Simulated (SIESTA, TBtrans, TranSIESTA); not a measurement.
# Transport through Na chain with one C atom in line (relaxed at zero bias, lead layers held), part 3 of 4

Which level of theory is enough for the transmission of Na chain with one C atom in line (relaxed at zero bias, lead layers held)? The current runs along the third cell vector; the first and last atoms are layers of the leads.

SIESTA 5.4.2, TranSIESTA 5.4.2 and TBtrans 5.4.2; PBE, numerical atomic orbitals (DZP), PseudoDojo norm-conserving files converted to PSML; other levels are named step by step (the session's first sound run).

So far, transmission at the Fermi level: step 5 (T(E) at 0 V, case PBE, DZP) 0.522. Also open channels of the lead: step 5 1.000.

## Step 7: Transmission at zero bias, case basis TZP

This step: PBE, numerical atomic orbitals (TZP), PseudoDojo norm-conserving files converted to PSML; open system by non-equilibrium Green functions (TBtrans 5.4.2).

The input, TBT.fdf:

```
TS.Voltage 0 eV
%block TBT.k
  1 0 0 0.0
  0 1 0 0.0
  0 0 1 0.0
%endblock TBT.k
%block TBT.Contour.line
  from -2.0125 eV to 2.0125 eV
  delta 0.025 eV
  method mid-rule
%endblock TBT.Contour.line
TBT.T.Bulk true
TBT.DOS.Gf true
TBT.T.Eig 3
TBT.Elecs.Eta 0.0001 eV
TBT.DOS.A true
TBT.Current.Orb true
%include DEV.fdf
```

On the command line:

```bash
> OMP_NUM_THREADS=1 mpirun -n 4 tbtrans TBT.fdf > tzp.tbt0.out
```

What it wrote:

```text
[set-up: chosen lines alone; mixer, timer, moment and ruler lines and repeats of a warning are left out throughout]
                           *  WELCOME TO TBtrans  *
reinit: Reading from file TBT.fdf
reinit: System Label: DEV
tbt: Number of transport k-points = 1
tbt: Electronic temperature (reference)             =  300.0000 K
tbt: No applied bias
tbt:           >> Electrodes <<
tbt: >> Left
tbt:   Chemical shift                               =    0.000000 eV
tbt:   Electronic temperature                       =  300.000000 K
[...]
tbt:   Chemical shift                               =    0.000000 eV
tbt:   Electronic temperature                       =  300.000000 K
tbt:   Electrode self-energy imaginary Eta          =  0.1000E-03 eV
ts:              >> TBtrans contour <<
 Left principal cell is perfect!
 Right principal cell is perfect!
Region (5): [A]-device
  [ 4 -- 8 ]
  [ 1 -- 3 ]
  [ 4 -- 5 ]
  [ 9 -- 11 ]
  [ 7 -- 8 ]
Region (3): [TRI] device region
tbt: [memory] sum of electrode and sparse: 261.051 kB
tbt: Estimated file size of DEV.TBT.nc: 1.766 MB
[...]
Currents (ensure entire Fermi function window):
Left -> Right, V [V] / I [A]:  0.00000     V /  0.00000     A
Left -> Right, V [V] / P [W]:  0.00000     V /  0.00000     W
```

Wall time 0.81 s (4 MPI ranks of Arm Neoverse V1, shared host); peak memory 0.22 GiB.

One spin; set to 0 where a lead has no channel. The transmission by energy, zero at the Fermi level:

| energy (eV) | transmission |
| --- | --- |
| -2.000 | 0 |
| -1.800 | 0 |
| -1.600 | 0 |
| -1.400 | 0 |
| -1.200 | 0 |
| -1.000 | 0 |
| -0.850 | 0.920 |
| -0.800 | 0.658 |
| -0.600 | 0.417 |
| -0.400 | 0.559 |
| -0.225 | 0.618 |
| -0.200 | 0.616 |
| 0.000 | 0.520 |
| 0.200 | 0.376 |
| 0.400 | 0.269 |
| 0.600 | 0.209 |
| 0.800 | 0.180 |
| 1.000 | 0.170 |
| 1.200 | 0.172 |
| 1.400 | 0.182 |
| 1.600 | 0.195 |
| 1.800 | 0.198 |
| 2.000 | 0.175 |

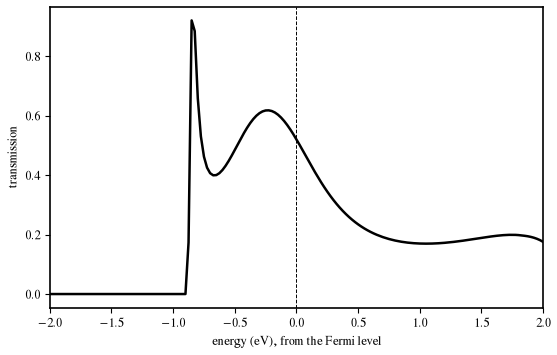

Transmission, plotted against energy.

The conductance is 0.519 G0, within 0.5 % of that of the case PBE, DZP. At the Fermi level one eigenchannel carries it, with T = 0.52.

## Step 8: The junction at zero bias, case basis TZP, energy shift 0.002 Ry

This step: PBE, numerical atomic orbitals (TZP), PseudoDojo norm-conserving files converted to PSML; open system by non-equilibrium Green functions (TranSIESTA 5.4.2).

Changed here: basis TZP, energy shift 0.002 Ry. A smaller basis is cheaper as a rule and a larger one more complete; the conductance shows what that is worth. The electrode was run again at this level first.

The input, DEV.fdf:

```
SystemLabel DEV
NumberOfAtoms 11
NumberOfSpecies 2
%block ChemicalSpeciesLabel
  1 11 Na
  2 6 C
%endblock ChemicalSpeciesLabel
LatticeConstant 1.0 Ang
%block LatticeVectors
  9.000000 0.000000 0.000000
  0.000000 9.000000 0.000000
  0.000000 0.000000 33.988400
%endblock LatticeVectors
AtomicCoordinatesFormat Ang
%block AtomicCoordinatesAndAtomicSpecies
  4.500000 4.500000 1.650000 1
  4.500000 4.500000 4.950000 1
  4.500000 4.500000 8.250000 1
  4.500000 4.500000 11.372530 1
  4.500000 4.500000 14.659329 1
  4.500000 4.500000 16.994198 2
  4.500000 4.500000 19.329071 1
  4.500000 4.500000 22.615872 1
  4.500000 4.500000 25.738400 1
  4.500000 4.500000 29.038400 1
  4.500000 4.500000 32.338400 1
%endblock AtomicCoordinatesAndAtomicSpecies
XC.Functional GGA
XC.Authors PBE
PAO.BasisSize TZP
PAO.EnergyShift 0.002 Ry
PAO.SplitNorm 0.15
Mesh.Cutoff 300 Ry
ElectronicTemperature 300 K
Spin non-polarized
MaxSCFIterations 200
SCF.MustConverge true
SCF.DM.Tolerance 0.002
SCF.H.Tolerance 0.03 eV
TS.SCF.DM.Tolerance 0.0001
TS.SCF.H.Tolerance 2.205e-04 Ry
SCF.Mixer.Method Pulay
SCF.Mixer.Weight 0.1
SCF.Mixer.History 10
WriteMullikenPop 1
%block kgrid.MonkhorstPack
  1 0 0 0.0
  0 1 0 0.0
  0 0 5 0.0
%endblock kgrid.MonkhorstPack
%block TS.Elecs
  Left
  Right
%endblock TS.Elecs
%block TS.Elec.Left
  HS ELEC.TSHS
  DM-init bulk
  chemical-potential Left
  semi-inf-direction -A3
  electrode-position 1
  bulk true
  Eta 0.0001 eV
  Out-of-core true
  tbt.Out-of-core false
%endblock TS.Elec.Left
%block TS.Elec.Right
  HS ELEC.TSHS
  DM-init bulk
  chemical-potential Right
  semi-inf-direction +A3
  electrode-position end -1
  bulk true
  Eta 0.0001 eV
  Out-of-core true
  tbt.Out-of-core false
%endblock TS.Elec.Right
%block TS.ChemPots
  Left
  Right
%endblock TS.ChemPots
%block TS.ChemPot.Left
  mu V/2
  contour.eq
    begin
      C-Left
      T-Left
    end
%endblock TS.ChemPot.Left
%block TS.Contour.C-Left
  part circle
  from -80.0 eV + V/2 to -10 kT + V/2
  points 40
  method g-legendre
%endblock TS.Contour.C-Left
%block TS.Contour.T-Left
  part tail
  from prev to inf
  points 10
  method g-fermi
%endblock TS.Contour.T-Left
%block TS.ChemPot.Right
  mu -V/2
  contour.eq
    begin
      C-Right
      T-Right
    end
%endblock TS.ChemPot.Right
%block TS.Contour.C-Right
  part circle
  from -80.0 eV - V/2 to -10 kT - V/2
  points 40
  method g-legendre
%endblock TS.Contour.C-Right
%block TS.Contour.T-Right
  part tail
  from prev to inf
  points 10
  method g-fermi
%endblock TS.Contour.T-Right
TS.Elecs.Neglect.Principal true
TS.Contours.Eq.Pole 2.5 eV
%block TS.Contours.nEq
  neq
%endblock TS.Contours.nEq
%block TS.Contour.nEq.neq
  part line
  from -|V|/2 - 5 kT to |V|/2 + 5 kT
  delta 0.02 eV
  method mid-rule
%endblock TS.Contour.nEq.neq
SaveElectrostaticPotential true
DM.UseSaveDM true
SolutionMethod transiesta
TS.Voltage 0 eV
TS.SCF.dQ.Converge false
TS.Contours.nEq.Eta 0.005 eV
```

On the command line:

```bash
> OMP_NUM_THREADS=1 mpirun -n 4 siesta DEV.fdf > long.scf0.out
```

What it wrote:

```text
[...]
initatomlists: Number of atoms, orbitals, and projectors:     11   117    88
siesta: k-grid: Number of k-points = 3
ts: Voltage                                         =    0.0000 Volts
Attempting to read DM, EDM from TSDE file... Failed...
Attempting to read DM from file... Failed...
InitMesh: MESH = 96 x 96 x 360 = 3317760
[...]
iscf     Eharris(eV)        E_KS(eV)     FreeEng(eV)     dDmax    Ef(eV) dHmax(eV)
[...]
ts-scf:   76   -14705.799230   -14705.801064   -14705.801064  0.000227 -3.021703  0.030333
[...]
ts-q:    39.705    26.480     0.449    26.480     0.449  0.829E-01
ts-scf:   79   -14705.795778   -14705.796180   -14705.796180  0.000096 -3.021703  0.000140
[...]
SCF Convergence by DM+H criterion
max |DM_out - DM_in|         :     0.0000962360
max |H_out - H_in|      (eV) :     0.0001396932
     Q(TS) - Q(dev)          :     0.0829109215
SCF cycle converged after 79 iterations
Total charge                  [Q]  :     94.08291
Excess charge                [dQ]  :  8.29109E-02
siesta:         Total =  -12588.604207
siesta:         Fermi =      -3.021703
dhscf: Vacuum level (max, mean) =    0.282856    0.093665 eV
Job completed
```

Elapsed: 2.1 min, on 4 MPI ranks; peak memory 1.4 GiB.

The open region is not held to a fixed charge; it ends 0.083 electron over neutrality, which can shift levels.

## Step 9: Transmission at zero bias, case basis TZP, energy shift 0.002 Ry

This step: PBE, numerical atomic orbitals (TZP), PseudoDojo norm-conserving files converted to PSML; open system by non-equilibrium Green functions (TBtrans 5.4.2).

TBT.fdf is that of step 7.

On the command line:

```bash
> OMP_NUM_THREADS=1 mpirun -n 4 tbtrans TBT.fdf > long.tbt0.out
```

What it wrote:

```text
[set-up: chosen lines alone; mixer, timer, moment and ruler lines and repeats of a warning are left out throughout]
                           *  WELCOME TO TBtrans  *
reinit: Reading from file TBT.fdf
reinit: System Label: DEV
tbt: Number of transport k-points = 1
tbt: Electronic temperature (reference)             =  300.0000 K
tbt: No applied bias
tbt:           >> Electrodes <<
tbt: >> Left
tbt:   Chemical shift                               =    0.000000 eV
tbt:   Electronic temperature                       =  300.000000 K
[...]
tbt:   Chemical shift                               =    0.000000 eV
tbt:   Electronic temperature                       =  300.000000 K
tbt:   Electrode self-energy imaginary Eta          =  0.1000E-03 eV
ts:              >> TBtrans contour <<
 Left principal cell is perfect!
 Right principal cell is perfect!
Region (5): [A]-device
  [ 4 -- 8 ]
  [ 1 -- 3 ]
  [ 4 -- 7 ]
  [ 9 -- 11 ]
  [ 5 -- 8 ]
Region (2): [TRI] device region
tbt: [memory] sum of electrode and sparse: 476.348 kB
tbt: Estimated file size of DEV.TBT.nc: 2.472 MB
[...]
Currents (ensure entire Fermi function window):
Left -> Right, V [V] / I [A]:  0.00000     V /  0.00000     A
Left -> Right, V [V] / P [W]:  0.00000     V /  0.00000     W
```

The job ended after 0.9 s (4 MPI ranks; peak memory 0.22 GiB).

One spin; set to 0 where a lead has no channel. Transmission against energy, zero at the Fermi level:

| energy (eV) | transmission |
| --- | --- |
| -2.0000 | 0 |
| -1.7500 | 0 |
| -1.5000 | 0 |
| -1.2500 | 0 |
| -1.0000 | 0 |
| -0.8000 | 0.983 |
| -0.7500 | 0.873 |
| -0.5000 | 0.573 |
| -0.2500 | 0.582 |
| 0.0000 | 0.497 |
| 0.2500 | 0.349 |
| 0.5000 | 0.247 |
| 0.7500 | 0.201 |
| 1.0000 | 0.189 |
| 1.2500 | 0.196 |
| 1.5000 | 0.212 |
| 1.7500 | 0.220 |
| 2.0000 | 0.199 |

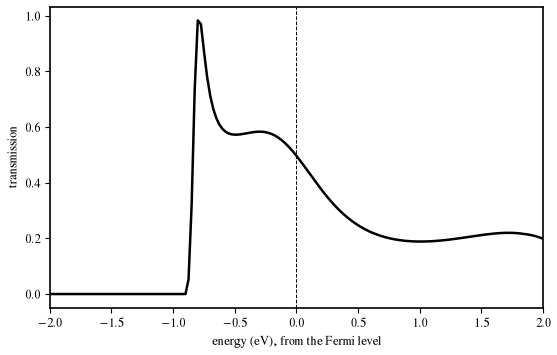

Transmission against energy.

The conductance is 0.495 G0, 4.8 % under that of the case PBE, DZP. At the Fermi level one eigenchannel carries it, with T = 0.50. By hand: Mott's formula S = −(π²k²T/3e) d ln T/dE has the factor 7.33 µV/K × eV at 300 K; T(−0.05 eV) = 0.5232 and T(+0.05 eV) = 0.4676 give a slope of -1.12 per eV and S ≈ 8.23 µV/K, against 8.05 from the full integral.

## Step 10: The junction at zero bias, case periodic cell

This step: PBE, numerical atomic orbitals (DZP), PseudoDojo norm-conserving files converted to PSML; periodic run of the junction (SIESTA 5.4.2).

Changed here: periodic cell. A periodic run needs no contour and no self-energies in its cycle; at zero bias it agrees with the open one where the leads screen well.

Edit DEV.fdf of step 8 so:

```diff
@@ -29,4 +29,4 @@
 XC.Authors PBE
-PAO.BasisSize TZP
-PAO.EnergyShift 0.002 Ry
+PAO.BasisSize DZP
+PAO.EnergyShift 0.01 Ry
 PAO.SplitNorm 0.15
@@ -37,6 +37,4 @@
 SCF.MustConverge true
-SCF.DM.Tolerance 0.002
-SCF.H.Tolerance 0.03 eV
-TS.SCF.DM.Tolerance 0.0001
-TS.SCF.H.Tolerance 2.205e-04 Ry
+SCF.DM.Tolerance 0.0001
+SCF.H.Tolerance 0.001 eV
 SCF.Mixer.Method Pulay
@@ -133,5 +131,3 @@
 DM.UseSaveDM true
-SolutionMethod transiesta
-TS.Voltage 0 eV
-TS.SCF.dQ.Converge false
-TS.Contours.nEq.Eta 0.005 eV
+SolutionMethod diagon
+TS.HS.Save true
```

On the command line:

```bash
> OMP_NUM_THREADS=1 mpirun -n 4 siesta DEV.fdf > periodic.scf0.out
```

What it wrote:

```text
[...]
initatomlists: Number of atoms, orbitals, and projectors:     11   103    88
siesta: k-grid: Number of k-points = 3
Attempting to read DM from file... Failed...
InitMesh: MESH = 96 x 96 x 360 = 3317760
[...]
iscf     Eharris(eV)        E_KS(eV)     FreeEng(eV)     dDmax    Ef(eV) dHmax(eV)
[...]
scf:   25   -12581.451314   -12581.451315   -12581.537783  0.002973 -2.758383  0.010633
   scf:   26   -12581.451314   -12581.451315   -12581.537784  0.000078 -2.758373  0.008728
   scf:   27   -12581.451308   -12581.451312   -12581.537787  0.000280 -2.758312  0.000559
   scf:   28   -12581.451313   -12581.451312   -12581.537787  0.000016 -2.758315  0.000371
[...]
SCF Convergence by DM+H criterion
max |DM_out - DM_in|         :     0.0000160330
max |H_out - H_in|      (eV) :     0.0003711869
SCF cycle converged after 28 iterations
siesta:         Total =  -12581.451312
siesta:         Fermi =      -2.758315
dhscf: Vacuum level (max, mean) =    0.324195   -0.003573 eV
Job completed
```

It took 31 s on 4 MPI ranks; peak memory 1.2 GiB.

Counted from each run's Fermi level, the end layer's on-site energies lie 0.068 eV from those of the bulk electrode, a step that scatters a little.

## Step 11: T(E) at 0 V, case periodic cell

This step: PBE, numerical atomic orbitals (DZP), PseudoDojo norm-conserving files converted to PSML; Hamiltonian of the periodic cell between leads' self-energies (TBtrans 5.4.2).

Edit TBT.fdf of step 9 so:

```diff
@@ -1,2 +1,3 @@
 TS.Voltage 0 eV
+TBT.HS DEV.TSHS
 %block TBT.k
```

On the command line:

```bash
> OMP_NUM_THREADS=1 mpirun -n 4 tbtrans TBT.fdf > periodic.tbt0.out
```

What it wrote:

```text
[set-up: chosen lines alone; mixer, timer, moment and ruler lines and repeats of a warning are left out throughout]
                           *  WELCOME TO TBtrans  *
reinit: Reading from file TBT.fdf
reinit: System Label: DEV
tbt: Number of transport k-points = 1
tbt: Electronic temperature (reference)             =  300.0000 K
tbt: No applied bias
tbt:           >> Electrodes <<
tbt: >> Left
tbt:   Chemical shift                               =    0.000000 eV
tbt:   Electronic temperature                       =  300.000000 K
[...]
tbt:   Chemical shift                               =    0.000000 eV
tbt:   Electronic temperature                       =  300.000000 K
tbt:   Electrode self-energy imaginary Eta          =  0.1000E-03 eV
ts:              >> TBtrans contour <<
 Left principal cell is perfect!
 Right principal cell is perfect!
Region (5): [A]-device
  [ 4 -- 8 ]
  [ 1 -- 3 ]
  [ 4 -- 5 ]
  [ 9 -- 11 ]
  [ 7 -- 8 ]
Region (3): [TRI] device region
tbt: [memory] sum of electrode and sparse: 199.535 kB
tbt: Estimated file size of DEV.TBT.nc: 1.314 MB
[...]
Currents (ensure entire Fermi function window):
Left -> Right, V [V] / I [A]:  0.00000     V /  0.00000     A
Left -> Right, V [V] / P [W]:  0.00000     V /  0.00000     W
```

Elapsed: 0.76 s, on 4 MPI ranks; peak memory 0.22 GiB.

One spin; set to 0 where a lead has no channel. The transmission by energy, zero at the Fermi level:

| energy (eV) | transmission |
| --- | --- |
| -2.000 | 0 |
| -1.800 | 0 |
| -1.600 | 0 |
| -1.400 | 0 |
| -1.200 | 0 |
| -1.000 | 0 |
| -0.800 | 0.928 |
| -0.775 | 0.928 |
| -0.600 | 0.784 |
| -0.400 | 0.591 |
| -0.200 | 0.468 |
| 0.000 | 0.390 |
| 0.200 | 0.335 |
| 0.400 | 0.292 |
| 0.600 | 0.258 |
| 0.800 | 0.231 |
| 1.000 | 0.209 |
| 1.200 | 0.192 |
| 1.400 | 0.179 |
| 1.600 | 0.165 |
| 1.800 | 0.147 |
| 2.000 | 0.136 |

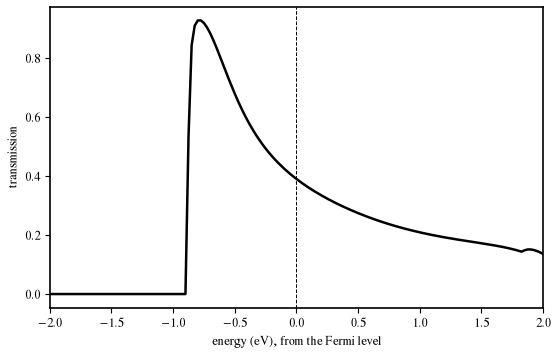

Transmission, plotted against energy.

The conductance is 0.391 G0, 25 % under that of the case PBE, DZP. At the Fermi level one eigenchannel carries it, with T = 0.39. By hand: Mott's formula S = −(π²k²T/3e) d ln T/dE has the factor 7.33 µV/K × eV at 300 K; T(−0.05 eV) = 0.4069 and T(+0.05 eV) = 0.3748 give a slope of -0.821 per eV and S ≈ 6.02 µV/K, against 6.06 from the full integral.

## Step 12: Self-consistent junction, 0 V, case basis SZ

This step: PBE, numerical atomic orbitals (SZ), PseudoDojo norm-conserving files converted to PSML; open system by non-equilibrium Green functions (TranSIESTA 5.4.2).

Changed here: basis SZ. A smaller basis is cheaper as a rule and a larger one more complete; the conductance shows what that is worth. The electrode was run again at this level first.

Edit DEV.fdf of step 10 so:

```diff
@@ -29,3 +29,3 @@
 XC.Authors PBE
-PAO.BasisSize DZP
+PAO.BasisSize SZ
 PAO.EnergyShift 0.01 Ry
@@ -37,4 +37,6 @@
 SCF.MustConverge true
-SCF.DM.Tolerance 0.0001
-SCF.H.Tolerance 0.001 eV
+SCF.DM.Tolerance 0.002
+SCF.H.Tolerance 0.03 eV
+TS.SCF.DM.Tolerance 0.0001
+TS.SCF.H.Tolerance 2.205e-04 Ry
 SCF.Mixer.Method Pulay
@@ -131,3 +133,5 @@
 DM.UseSaveDM true
-SolutionMethod diagon
-TS.HS.Save true
+SolutionMethod transiesta
+TS.Voltage 0 eV
+TS.SCF.dQ.Converge false
+TS.Contours.nEq.Eta 0.005 eV
```

On the command line:

```bash
> OMP_NUM_THREADS=1 mpirun -n 4 siesta DEV.fdf > sz.scf0.out
```

What it wrote:

```text
[...]
initatomlists: Number of atoms, orbitals, and projectors:     11    54    88
siesta: k-grid: Number of k-points = 3
ts: Voltage                                         =    0.0000 Volts
Attempting to read DM, EDM from TSDE file... Failed...
Attempting to read DM from file... Failed...
InitMesh: MESH = 96 x 96 x 360 = 3317760
[...]
iscf     Eharris(eV)        E_KS(eV)     FreeEng(eV)     dDmax    Ef(eV) dHmax(eV)
[...]
ts-scf:   56   -14740.321417   -14740.322402   -14740.322402  0.000268 -2.497037  0.005853
[...]
ts-q:    39.752    26.726     0.306    26.726     0.306  0.903E-01
ts-scf:   59   -14740.323206   -14740.323175   -14740.323175  0.000007 -2.497037  0.000172
[...]
SCF Convergence by DM+H criterion
max |DM_out - DM_in|         :     0.0000066539
max |H_out - H_in|      (eV) :     0.0001719053
     Q(TS) - Q(dev)          :     0.0902688443
SCF cycle converged after 59 iterations
Total charge                  [Q]  :     94.09027
Excess charge                [dQ]  :  9.02688E-02
siesta:         Total =  -12576.841213
siesta:         Fermi =      -2.497037
dhscf: Vacuum level (max, mean) =    0.122914   -0.076362 eV
Job completed
```

The job ended after 2.3 min (4 MPI ranks; peak memory 1.1 GiB).

The open region is not held to a fixed charge; it ends 0.090 electron over neutrality, which can shift levels.

## Step 13: Transmission at zero bias, case basis SZ

This step: PBE, numerical atomic orbitals (SZ), PseudoDojo norm-conserving files converted to PSML; open system by non-equilibrium Green functions (TBtrans 5.4.2).

Edit TBT.fdf of step 11 so:

```diff
@@ -1,3 +1,2 @@
 TS.Voltage 0 eV
-TBT.HS DEV.TSHS
 %block TBT.k
```

On the command line:

```bash
> OMP_NUM_THREADS=1 mpirun -n 4 tbtrans TBT.fdf > sz.tbt0.out
```

What it wrote:

```text
[set-up: chosen lines alone; mixer, timer, moment and ruler lines and repeats of a warning are left out throughout]
                           *  WELCOME TO TBtrans  *
reinit: Reading from file TBT.fdf
reinit: System Label: DEV
tbt: Number of transport k-points = 1
tbt: Electronic temperature (reference)             =  300.0000 K
tbt: No applied bias
tbt:           >> Electrodes <<
tbt: >> Left
tbt:   Chemical shift                               =    0.000000 eV
tbt:   Electronic temperature                       =  300.000000 K
[...]
tbt:   Chemical shift                               =    0.000000 eV
tbt:   Electronic temperature                       =  300.000000 K
tbt:   Electrode self-energy imaginary Eta          =  0.1000E-03 eV
ts:              >> TBtrans contour <<
 Left principal cell is perfect!
 Right principal cell is perfect!
Region (5): [A]-device
  [ 4 -- 8 ]
  [ 1 -- 3 ]
  [ 4 -- 5 ]
  [ 9 -- 11 ]
  [ 7 -- 8 ]
Region (4): [TRI] device region
tbt: [memory] sum of electrode and sparse: 34.562 kB
tbt: Estimated file size of DEV.TBT.nc: 236.820 kB
[...]
Currents (ensure entire Fermi function window):
Left -> Right, V [V] / I [A]:  0.00000     V /  0.00000     A
Left -> Right, V [V] / P [W]:  0.00000     V /  0.00000     W
```

Run time: 0.67 s. Hardware: 4 MPI ranks; peak memory 0.22 GiB.

One spin; set to 0 where a lead has no channel. Transmission against energy, zero at the Fermi level:

| energy (eV) | transmission |
| --- | --- |
| -2.000 | 0 |
| -1.800 | 0 |
| -1.600 | 0 |
| -1.400 | 0 |
| -1.200 | 0 |
| -1.000 | 0 |
| -0.800 | 0.118 |
| -0.600 | 0.452 |
| -0.400 | 0.668 |
| -0.375 | 0.672 |
| -0.200 | 0.603 |
| 0.000 | 0.448 |
| 0.200 | 0.332 |
| 0.400 | 0.269 |
| 0.600 | 0.242 |
| 0.800 | 0.239 |
| 1.000 | 0.251 |
| 1.200 | 0.276 |
| 1.400 | 0.310 |
| 1.600 | 0.350 |
| 1.800 | 0.394 |
| 2.000 | 0.439 |

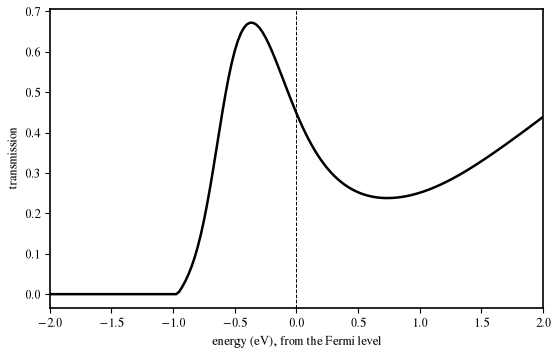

Transmission, plotted against energy.

The conductance is 0.449 G0, 14 % under that of the case PBE, DZP. At the Fermi level one eigenchannel carries it, with T = 0.45. By hand: Mott's formula S = −(π²k²T/3e) d ln T/dE has the factor 7.33 µV/K × eV at 300 K; T(−0.05 eV) = 0.4854 and T(+0.05 eV) = 0.4133 give a slope of -1.61 per eV and S ≈ 11.8 µV/K, against 11.6 from the full integral.

[end of part 3 of 4]

[Logs are printed without paths, hosts, clocks, repeated set-up lines and the standing remarks that a program may print on its own settings, such as how far it seeks lower states.]

[Hosts, paths, dates, database ids (printed as entryN), source tags and the programs' standing remarks are cut or masked in the printed files.]

[The hand estimate by Mott's formula is printed only where it lies within 25 % of the full integral.]
